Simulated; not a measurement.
**Two runs on C₃H₇ClSi**

System: C₃H₇ClSi, SMILES C[SiH]1CC1Cl.
Method of the first run: RKS wB97X-V/def2-TZVPP.

The geometry comes from this level: PBE0-D4/def2-TZVP. Text and figures count atoms from 1; the logs count them from 0 in places.

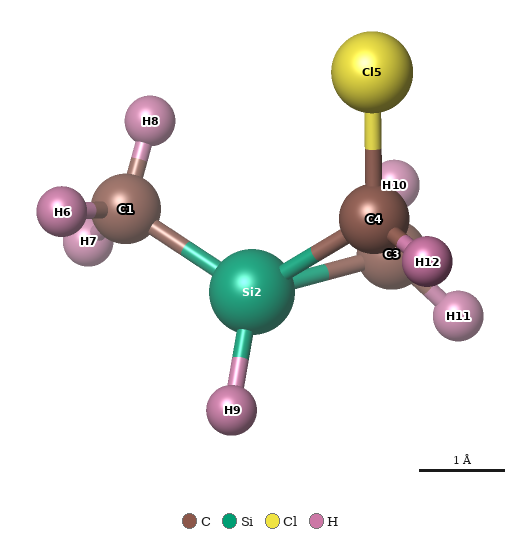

**Figure 1.** The structure (ball-and-stick view, seen at a tilt; atoms are numbered from 1 in the order of the input). Bond lengths as drawn: C–C 1.54 Å, C–Cl 1.77 Å, C–H 1.08 to 1.09 Å, C–Si 1.85 to 1.86 Å and H–Si 1.48 Å.

**The input, the first run**
```yaml
crystal:
  periodic: [false, false, false]
  atoms:
    - {symbol: C, position_ang: [-1.776588, -0.097610, 0.500569]}
    - {symbol: Si, position_ang: [0.059361, -0.089242, 0.768408]}
    - {symbol: C, position_ang: [1.180789, -0.753017, -0.546646]}
    - {symbol: C, position_ang: [1.150298, 0.781537, -0.451048]}
    - {symbol: Cl, position_ang: [0.487410, 1.652051, -1.836741]}
    - {symbol: H, position_ang: [-2.254003, 0.702378, 1.070641]}
    - {symbol: H, position_ang: [-2.218002, -1.048294, 0.806948]}
    - {symbol: H, position_ang: [-1.988569, 0.061721, -0.558494]}
    - {symbol: H, position_ang: [0.518476, -0.125551, 2.175801]}
    - {symbol: H, position_ang: [0.706211, -1.162554, -1.433889]}
    - {symbol: H, position_ang: [2.135318, -1.222403, -0.330142]}
    - {symbol: H, position_ang: [2.076400, 1.245783, -0.131405]}
basis:
  gaussian: {orbitals: def2-TZVPP}
hamiltonian: {xc: {name: wB97X-V}}
output: {orbitals: {seedname: orbitals}}
```

Launched with:
```bash
dft run in.yaml --threads 4 --pin off --events-out ev --progress --plain --max-ram 10444MiB
```

Hardware: 4 threads of Arm Neoverse V1, 23 GiB of memory available, shared host.

**Output (the first run)**
```
Functional definition: wB97X-V
  parameter omega = 0.3/bohr
  parameter cx = 0.167
  parameter cx1 = 0.603
  parameter cx2 = 1.194
  parameter css0 = 0.556
  parameter css1 = -0.257
  parameter cos0 = 1.219
  parameter cos1 = -1.850
  parameter b = 6.0
  parameter c = 0.01
  exchange = spin_sum(e_x_unif_sr(omega)*poly(b97_u_x, 1 - cx, cx1, cx2)) + cx*exact_x_sr(omega) + exact_x_lr(omega)
  correlation = spin_sum(e_c_pw_same_spin*poly(b97_u_same, css0, css1))
      + integral(e_c_pw_opposite_spin*poly(b97_u_opposite, cos0, cos1)) + vv10(b, c)
1554 factors; their error is unknown
355 factors; integrals over basis functions are off by at most 1.7e-5 eV
mean field evaluation 1: about -23617.5844 eV, gradient 4.7e1 eV
mean field evaluation 2: about -23619.6584 eV, gradient 3.6e1 eV
mean field evaluation 4: about -23622.6637 eV, gradient 1.9e0 eV
mean field evaluation 8: about -23622.6849 eV, gradient 3.5e-2 eV
mean field evaluation 16: about -23622.6926 eV, gradient 9.3e-5 eV
mean field -23622.69259527 eV, -868.1179408401 hartree, gradient 3.8e-5 eV, S^2 0.000000; 0 other end points of the search recorded, 0 dependent functions left out
reference -23622.69259312 eV, -868.1179407609 hartree; 28, 28 occupied and 247, 247 virtual orbitals, 1554 factors
Total energy: -23622.69259312 eV, -868.1179407609 hartree
```

The input of the second run differs as follows (lines with − go, lines with + come):
```diff
-hamiltonian: {xc: {name: wB97X-V}}
+hamiltonian: {xc: pbe0, dispersion: d4}
```

How does the second run compare with the first run?

The total energies belong to different models, so their difference says nothing on which is more stable or more accurate. The HOMO goes from −9.08 to −6.78 eV. The LUMO goes from 2.23 to 0.19 eV. On the same kind of shared host the second run took about 0.4 times as long.

**Output (the second run)**
```
Functional definition: PBE0
  parameter a = 0.25
  parameter kappa = 0.804
  parameter beta = 0.06672455060314922
  exchange = (1 - a)*pbe_x(kappa = kappa, mu = beta*pi^2/3) + a*exact_x
  correlation = pbe_c(beta = beta)
1569 factors; their error is unknown
mean field evaluation 1: about -23603.7182 eV, gradient 7.1e1 eV
mean field evaluation 2: about -23593.2052 eV, gradient 9.2e1 eV
mean field evaluation 4: about -23615.1558 eV, gradient 5.8e0 eV
mean field evaluation 8: about -23615.2319 eV, gradient 8.1e-2 eV
mean field evaluation 16: about -23615.2692 eV, gradient 4.7e-5 eV
mean field -23615.26918924 eV, -867.8451357003 hartree, gradient 4.7e-5 eV, S^2 0.000000; 0 other end points of the search recorded, 0 dependent functions left out
reference -23615.26922265 eV, -867.8451369281 hartree; 28, 28 occupied and 247, 247 virtual orbitals, 1569 factors
Total energy: -23615.51169657 eV, -867.8540476803 hartree
```

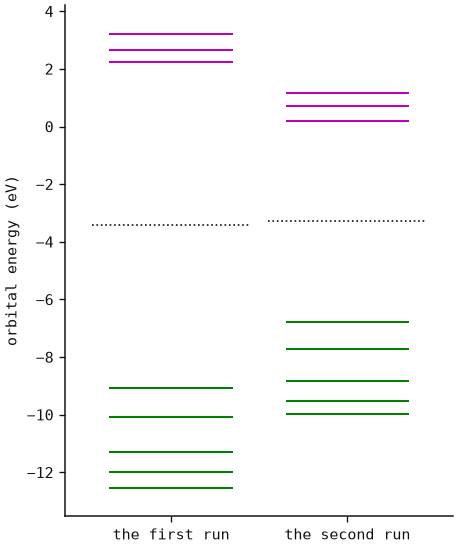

**Figure 2.** The five highest filled and three lowest empty orbital energies of the two runs; the dotted lines part filled from empty levels. The HOMO–LUMO gap is 11.31 eV in the first run and 6.97 eV in the second run.

**The two runs side by side**

| quantity | the first run | the second run |
| --- | --- | --- |
| outcome | converged | converged |
| total energy (hartree) | −868.117941 | −867.854048 |
| HOMO (eV) | −9.08 | −6.78 |
| LUMO (eV) | 2.23 | 0.19 |
| basis functions | 275 | 275 |
| wall time (shared host) | 9.5 s | 3.8 s |
